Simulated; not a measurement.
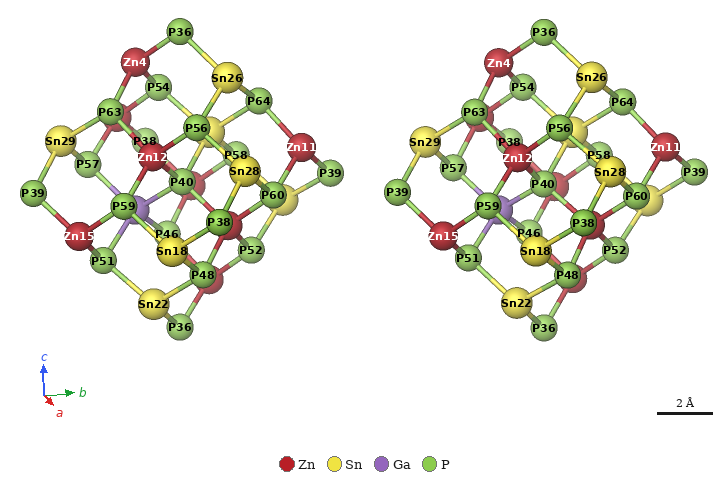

Two geometries of a defect cell of composition Zn16Sn14Ga2P32, drawn at one scale. One is the start of a relaxation, the other its converged end. The picture is a ball-and-stick view of the atoms within 5.8 Å of the atom that moves most (axes of the cell of the calculation (origin shifted)), seen slightly off an axis.

Level of theory: DFT, PBEsol, PAW, plane waves. (plane-wave cutoff 420 eV; k-point mesh 1 × 1 × 1; mesh shifted by (0.25, 0.25, 0.25); collinear spin; atoms relaxed in a fixed cell; force threshold 0.03 eV/Å; at most 80 steps)

### Which geometry has the lower energy?

The right one is the relaxed one. The atoms of the start lie slightly off their symmetric places, so part of the fall in energy undoes that. The atom that moves furthest is a P atom (0.16 Å along [−1 −1 −1]). By element the largest moves are P 0.16 Å, Sn 0.10 Å, Zn 0.07 Å, Ga 0.03 Å. The cell doesn't change. Some distances before and after: Ga–P 2.542 → 2.394 Å, Ga–P 2.517 → 2.372 Å, P–Sn 2.455 → 2.527 Å, P–Zn 2.332 → 2.392 Å. Among the angles between lasting bonds that change: P–Zn–P 108.7° → 114.8°, P–Zn–P 105.9° → 111.0°, Zn–P–Zn 116.4° → 111.5°. After 5 geometry steps the energy has fallen by 1.066 eV per cell of the calculation. Largest force component: 0.97 eV/Å at the start, 0.023 eV/Å at the end. The program noted that the starting moments weren't kept.

The PBEsol relaxation behind this (64 atoms in its input) took 7.8 s of wall time on one NVIDIA GB200 GPU, with 8 threads of Arm Neoverse V2. The command was `dft run in.yaml --threads 8 --pin off --max-ram 118750MiB --runs-dir r --events-out ev --progress --plain --backend cuda --devices 0, --max-vram 170GiB`. The host was shared, and the program was a development build.
